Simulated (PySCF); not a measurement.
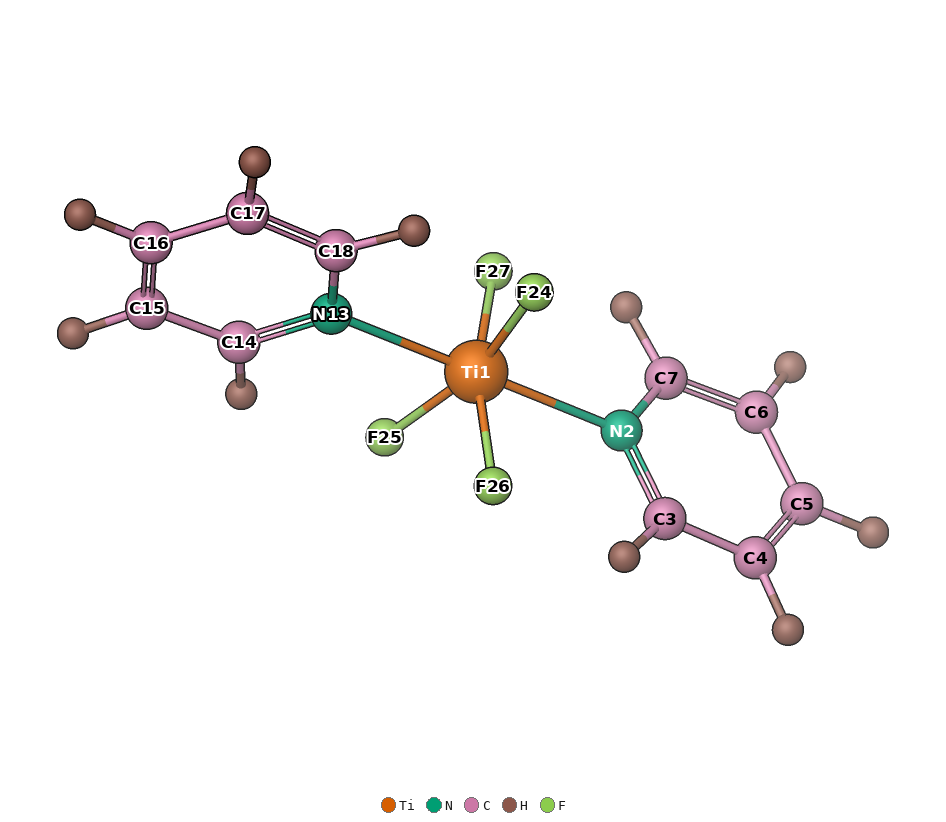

Atoms fade into the background with distance from the viewer. Charge 0, singlet. Computed geometry: PBE0-D3(BJ)/def2-SVP optimisation. No frequency run is at hand to confirm it as a minimum.

**What is the conformation of the ring N13–C14–C15–C16–C17–C18?**

It is planar. The Cremer–Pople amplitude Q is 0.00 Å.

**Give the torsion angles round the ring, beginning with the bond from its second to its third atom.**

0°, 0°, 0°, 0°, 0°, 0°.

Run time: the PBE0-D3(BJ)/def2-SVP geometry optimisation behind this took 36 min of wall time on 2 threads of Intel Xeon Platinum 8488C. Shared host.
